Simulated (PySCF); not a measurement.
## Geometry relaxation of C5H10O (part 1 of 2)

C5H10O, computed with PBE0-D3(BJ)/def2-SVP geometry optimisation from a GFN2-xTB Hessian, gas phase (PySCF 2.14.0).

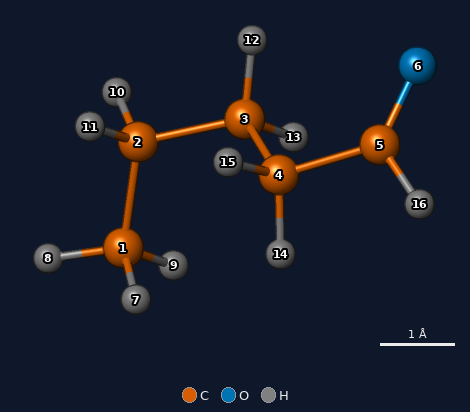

The starting structure (ball-and-stick view, seen at a tilt; atoms are numbered from 1 in the order of the input). Bond lengths as drawn: C–C 1.50 to 1.53 Å, C–H 1.09 to 1.11 Å and C–O 1.20 Å.

The input
```
{"job": {"kind": "geom", "xc": "PBE0", "basis": "def2-SVP", "d3": "d3bj", "grid": 1, "maxiter": 40}, "charge": 0, "multiplicity": 1}
C     -2.048947    -0.096195    -0.417261
C     -1.036369     0.964596    -0.000064
C      0.394463     0.623169    -0.412477
C      0.953818    -0.596172     0.314973
C      2.399621    -0.844818     0.006303
O      3.205843    -0.016683    -0.308633
H     -1.878973    -1.032720     0.108297
H     -3.058760     0.237343    -0.189740
H     -1.983678    -0.282871    -1.486979
H     -1.311101     1.914491    -0.463609
H     -1.079453     1.102834     1.083005
H      1.043261     1.475815    -0.201941
H      0.432940     0.443106    -1.488401
H      0.404504    -1.503064     0.049612
H      0.862760    -0.475549     1.398832
H      2.685910    -1.913983     0.095868
```

The first line tells a small driver script what to run in PySCF; the rest is the geometry in Å.

Command:
```bash
OMP_NUM_THREADS=1 python <driver script> task.json out
```

What the program printed
```
step      E/eV     max force
  0     -7381.28750   0.9303
  1     -7381.34911   0.3681
  2     -7381.35613   0.9053
  3     -7381.31816   1.0886
  4     -7381.36637   0.3335
  5     -7381.36801   0.1470
  6     -7381.37074   0.1191
  7     -7381.37235   0.2521
  8     -7381.37407   0.2906
  9     -7381.37490   0.0460
 10     -7381.37621   0.2401
 11     -7381.37121   1.1051
 12     -7381.37796   0.1395
 13     -7381.37877   0.1781
 14     -7381.37921   0.1228
 15     -7381.37940   0.0324
 16     -7381.37942   0.0237
```

Trajectory as extended XYZ (Å, eV, eV/Å), 17 frames, from step=0 to step=16
```
16
Properties=species:S:1:pos:R:3:forces:R:3 step=0 energy=-7381.28750
C    -2.0489   -0.0962   -0.4173    0.3340   0.5480   0.2780
C    -1.0364    0.9646   -0.0001    0.1540  -0.5460  -0.4830
C     0.3945    0.6232   -0.4125   -0.3280  -0.0800   0.7610
C     0.9538   -0.5962    0.3150    0.0270   0.4840  -0.7940
C     2.3996   -0.8448    0.0063   -0.1380  -0.2220   0.1780
O     3.2058   -0.0167   -0.3086    0.1100   0.2950  -0.1410
H    -1.8790   -1.0327    0.1083    0.0120  -0.4490   0.1720
H    -3.0588    0.2373   -0.1897   -0.4590   0.0350   0.0630
H    -1.9837   -0.2829   -1.4870   -0.0270  -0.1370  -0.4640
H    -1.3111    1.9145   -0.4636   -0.0890   0.3500  -0.0550
H    -1.0795    1.1028    1.0830   -0.0150   0.1610   0.3600
H     1.0433    1.4758   -0.2019    0.2580   0.2090  -0.0340
H     0.4329    0.4431   -1.4884    0.0680   0.0010  -0.3920
H     0.4045   -1.5031    0.0496   -0.1860  -0.2840   0.0530
H     0.8628   -0.4755    1.3988   -0.0170  -0.0120   0.4180
H     2.6859   -1.9140    0.0959    0.2970  -0.3530   0.0810
16
Properties=species:S:1:pos:R:3:forces:R:3 step=1 energy=-7381.34911
C    -2.0537   -0.0908   -0.4082    0.1480   0.2430   0.1100
C    -1.0375    0.9683   -0.0047    0.0710  -0.2360  -0.1780
C     0.3961    0.6321   -0.4025   -0.1260  -0.0550   0.2920
C     0.9505   -0.6086    0.2823    0.0160   0.2070  -0.3040
C     2.4063   -0.8508    0.0107    0.2110   0.0130  -0.0200
O     3.1797   -0.0251   -0.4029   -0.1820  -0.2250   0.0700
H    -1.8848   -1.0360    0.1177    0.0040  -0.2090   0.0760
H    -3.0714    0.2374   -0.1759   -0.2180   0.0170   0.0300
H    -2.0016   -0.2889   -1.4845   -0.0190  -0.0680  -0.2130
H    -1.3120    1.9225   -0.4732   -0.0350   0.1600  -0.0160
H    -1.0854    1.1274    1.0825   -0.0110   0.0810   0.1450
H     1.0533    1.4786   -0.1677    0.1100   0.0900  -0.0230
H     0.4518    0.4888   -1.4913    0.0460   0.0250  -0.1370
H     0.4070   -1.5188   -0.0072   -0.0970  -0.1320   0.0220
H     0.8439   -0.5353    1.3790   -0.0160  -0.0370   0.1230
H     2.7437   -1.9015    0.2337    0.0980   0.1270   0.0220
16
Properties=species:S:1:pos:R:3:forces:R:3 step=2 energy=-7381.35613
C    -2.0555   -0.0879   -0.3922    0.0830   0.1440   0.0480
C    -1.0353    0.9739   -0.0066    0.0310  -0.1430  -0.0910
C     0.3977    0.6400   -0.4077   -0.0420  -0.0570   0.1140
C     0.9435   -0.6211    0.2427    0.0490   0.0150   0.0110
C     2.4129   -0.8488    0.0247    0.5440   0.0920  -0.1360
O     3.1675   -0.0375   -0.4634   -0.4640  -0.6910   0.3560
H    -1.8818   -1.0335    0.1375    0.0030  -0.1190   0.0420
H    -3.0746    0.2383   -0.1505   -0.1210   0.0110   0.0160
H    -2.0181   -0.2966   -1.4703   -0.0120  -0.0370  -0.1140
H    -1.3140    1.9279   -0.4779   -0.0170   0.0920  -0.0070
H    -1.0772    1.1456    1.0814   -0.0050   0.0410   0.0760
H     1.0603    1.4794   -0.1514    0.0520   0.0270  -0.0170
H     0.4602    0.5289   -1.5031    0.0300   0.0220  -0.0300
H     0.4181   -1.5315   -0.0956   -0.0210  -0.0120   0.0280
H     0.7986   -0.6027    1.3443   -0.0130  -0.0210  -0.0860
H     2.7832   -1.8750    0.3760   -0.0960   0.6360  -0.2110
16
Properties=species:S:1:pos:R:3:forces:R:3 step=3 energy=-7381.31816
C    -2.0689   -0.0874   -0.3602   -0.2700  -0.4170  -0.2890
C    -1.0343    0.9800   -0.0358   -0.1660   0.4650   0.4420
C     0.4024    0.6441   -0.4118    0.3190   0.0750  -0.6080
C     0.9390   -0.6387    0.1960    0.0320  -0.4520   0.6760
C     2.4290   -0.8574    0.0390   -0.7130  -0.4530   0.2220
O     3.1992   -0.0221   -0.3176    0.6100   0.8070  -0.4020
H    -1.8880   -1.0408    0.1843   -0.0030   0.3350  -0.1330
H    -3.1001    0.2314   -0.0964    0.3560  -0.0050  -0.0620
H    -2.0780   -0.3403   -1.4486    0.0500   0.1490   0.4360
H    -1.3135    1.9321   -0.5379    0.0660  -0.2760   0.0720
H    -1.0778    1.2218    1.0553    0.0160  -0.1740  -0.3670
H     1.0816    1.4781   -0.1385   -0.2060  -0.2070   0.0200
H     0.4916    0.5742   -1.5243   -0.0630  -0.0240   0.4090
H     0.4045   -1.5535   -0.1440    0.1680   0.2710  -0.0330
H     0.7804   -0.6513    1.3109    0.0250   0.0460  -0.4650
H     2.8188   -1.8709    0.3174   -0.2240  -0.1400   0.0800
16
Properties=species:S:1:pos:R:3:forces:R:3 step=4 energy=-7381.36637
C    -2.0630   -0.0840   -0.4035   -0.0100  -0.0220   0.0080
C    -1.0370    0.9671   -0.0078    0.0100   0.0140  -0.0090
C     0.3975    0.6318   -0.4014   -0.0010   0.0010  -0.0030
C     0.9516   -0.6179    0.2599    0.0060  -0.0080  -0.0240
C     2.4156   -0.8523    0.0178    0.1940   0.1260  -0.0790
O     3.1736   -0.0345   -0.4396   -0.1760  -0.2650   0.1000
H    -1.8935   -1.0428    0.1125   -0.0060   0.0100  -0.0080
H    -3.0853    0.2400   -0.1558    0.0050  -0.0010  -0.0020
H    -2.0312   -0.2832   -1.4870   -0.0030   0.0010  -0.0110
H    -1.3090    1.9300   -0.4716    0.0050  -0.0010   0.0040
H    -1.0847    1.1374    1.0823    0.0000   0.0060   0.0180
H     1.0621    1.4758   -0.1607    0.0030   0.0070   0.0080
H     0.4630    0.5099   -1.4965    0.0050   0.0130  -0.0110
H     0.4107   -1.5324   -0.0369   -0.0180  -0.0240  -0.0170
H     0.8332   -0.5698    1.3602   -0.0160  -0.0160   0.0380
H     2.7823   -1.8759    0.3160    0.0010   0.1600  -0.0120
16
Properties=species:S:1:pos:R:3:forces:R:3 step=5 energy=-7381.36801
C    -2.0629   -0.0836   -0.3804    0.0140   0.0160  -0.0160
C    -1.0322    0.9750   -0.0134   -0.0070  -0.0220   0.0130
C     0.3986    0.6315   -0.4128    0.0070  -0.0160  -0.0090
C     0.9413   -0.6349    0.2286   -0.0010  -0.0530   0.1060
C     2.4193   -0.8424    0.0333   -0.0420  -0.1210   0.0540
O     3.1735   -0.0161   -0.4036    0.0400   0.0060  -0.0380
H    -1.8975   -1.0280    0.1620    0.0030   0.0010  -0.0040
H    -3.0834    0.2515   -0.1420   -0.0070   0.0020   0.0000
H    -2.0319   -0.3123   -1.4586   -0.0050   0.0030   0.0040
H    -1.3066    1.9300   -0.4915    0.0010   0.0030   0.0020
H    -1.0702    1.1645    1.0747    0.0010  -0.0010  -0.0070
H     1.0709    1.4661   -0.1575   -0.0080  -0.0160  -0.0010
H     0.4633    0.5274   -1.5107    0.0070   0.0110   0.0200
H     0.4220   -1.5482   -0.1186    0.0400   0.0660   0.0170
H     0.7802   -0.6255    1.3300    0.0140  -0.0160  -0.1320
H     2.8015   -1.8556    0.3482   -0.0550   0.1360  -0.0090
16
Properties=species:S:1:pos:R:3:forces:R:3 step=6 energy=-7381.37074
C    -2.0608   -0.0869   -0.3842   -0.0230  -0.0250  -0.0290
C    -1.0343    0.9740   -0.0141   -0.0090   0.0400   0.0500
C     0.4008    0.6379   -0.4047    0.0300  -0.0050  -0.0760
C     0.9431   -0.6300    0.2326    0.0000  -0.0130   0.0650
C     2.4162   -0.8485    0.0282    0.0480   0.0580  -0.0500
O     3.1716   -0.0408   -0.4456   -0.0720  -0.0890   0.0330
H    -1.8909   -1.0341    0.1535    0.0010   0.0260  -0.0150
H    -3.0837    0.2417   -0.1414    0.0320   0.0000  -0.0070
H    -2.0335   -0.3121   -1.4642    0.0050   0.0150   0.0330
H    -1.3098    1.9293   -0.4931    0.0060  -0.0230   0.0080
H    -1.0781    1.1660    1.0745   -0.0020  -0.0190  -0.0370
H     1.0687    1.4741   -0.1404   -0.0250  -0.0270   0.0030
H     0.4764    0.5431   -1.5041   -0.0040   0.0000   0.0640
H     0.4184   -1.5401   -0.1111    0.0180   0.0260  -0.0080
H     0.7883   -0.6239    1.3322   -0.0030  -0.0040  -0.0490
H     2.7935   -1.8503    0.3699   -0.0020   0.0400   0.0150
16
Properties=species:S:1:pos:R:3:forces:R:3 step=7 energy=-7381.37235
C    -2.0692   -0.0775   -0.3923   -0.0600  -0.0710  -0.0220
C    -1.0324    0.9682   -0.0105   -0.0150   0.0650   0.0170
C     0.3987    0.6273   -0.4111    0.0130   0.0330  -0.0310
C     0.9480   -0.6308    0.2344    0.0240  -0.0450  -0.0060
C     2.4223   -0.8429    0.0376    0.1560   0.1070  -0.0660
O     3.1695   -0.0489   -0.4745   -0.1530  -0.1810   0.0860
H    -1.8865   -1.0429    0.1101   -0.0160   0.0520  -0.0270
H    -3.0869    0.2435   -0.1137    0.0790  -0.0140  -0.0220
H    -2.0684   -0.2682   -1.4801    0.0130   0.0220   0.0630
H    -1.3033    1.9332   -0.4729    0.0120  -0.0330   0.0070
H    -1.0707    1.1443    1.0803    0.0020  -0.0180  -0.0130
H     1.0681    1.4649   -0.1604   -0.0060   0.0110   0.0160
H     0.4669    0.5233   -1.5074   -0.0070  -0.0040  -0.0230
H     0.4335   -1.5456   -0.1089   -0.0060  -0.0220  -0.0200
H     0.7851   -0.6241    1.3289   -0.0100   0.0030   0.0690
H     2.8112   -1.8246    0.4283   -0.0250   0.0930  -0.0300
16
Properties=species:S:1:pos:R:3:forces:R:3 step=8 energy=-7381.37407
C    -2.0650   -0.0804   -0.3899    0.0030  -0.0180   0.0130
C    -1.0328    0.9698   -0.0071    0.0010   0.0210  -0.0030
C     0.3994    0.6321   -0.4068    0.0000   0.0140  -0.0040
C     0.9460   -0.6314    0.2322   -0.0020   0.0020  -0.0320
C     2.4185   -0.8431    0.0322    0.1810   0.1530  -0.0820
O     3.1619   -0.0611   -0.5043   -0.1800  -0.2020   0.1060
H    -1.8961   -1.0357    0.1322    0.0020   0.0030  -0.0040
H    -3.0840    0.2489   -0.1372   -0.0060   0.0060   0.0000
H    -2.0428   -0.2885   -1.4717    0.0050   0.0050  -0.0210
H    -1.3052    1.9326   -0.4714    0.0030  -0.0090   0.0030
H    -1.0725    1.1451    1.0831   -0.0020  -0.0050   0.0050
H     1.0668    1.4686   -0.1471    0.0020   0.0080   0.0100
H     0.4708    0.5357   -1.5037   -0.0050  -0.0020  -0.0110
H     0.4340   -1.5431   -0.1237   -0.0120  -0.0210  -0.0130
H     0.7785   -0.6371    1.3262   -0.0060   0.0080   0.0540
H     2.8084   -1.8130    0.4446    0.0160   0.0370  -0.0220
16
Properties=species:S:1:pos:R:3:forces:R:3 step=9 energy=-7381.37490
C    -2.0638   -0.0804   -0.3904    0.0110   0.0180   0.0110
C    -1.0324    0.9702   -0.0059    0.0080  -0.0160  -0.0100
C     0.3992    0.6321   -0.4072   -0.0070   0.0000   0.0160
C     0.9449   -0.6325    0.2326   -0.0080   0.0240  -0.0360
C     2.4175   -0.8430    0.0320    0.0190   0.0320   0.0270
O     3.1569   -0.0670   -0.5120   -0.0120  -0.0100  -0.0290
H    -1.8941   -1.0358    0.1301    0.0030  -0.0160   0.0030
H    -3.0824    0.2487   -0.1372   -0.0180   0.0030   0.0010
H    -2.0406   -0.2850   -1.4726    0.0010  -0.0040  -0.0270
H    -1.3050    1.9327   -0.4692   -0.0030   0.0110  -0.0010
H    -1.0714    1.1426    1.0845   -0.0030   0.0030   0.0120
H     1.0668    1.4683   -0.1466    0.0050   0.0050   0.0030
H     0.4690    0.5354   -1.5043    0.0010   0.0000  -0.0050
H     0.4340   -1.5438   -0.1259   -0.0150  -0.0200  -0.0060
H     0.7762   -0.6383    1.3268   -0.0050   0.0050   0.0360
H     2.8110   -1.8050    0.4532    0.0240  -0.0360   0.0050
```

A run of the PySCF calculation behind this (16 atoms in its input) took 1.9 min (wall time) on one thread of Arm Neoverse V1, with a peak memory of 0.5 GiB. The host was shared, so the time is rough.
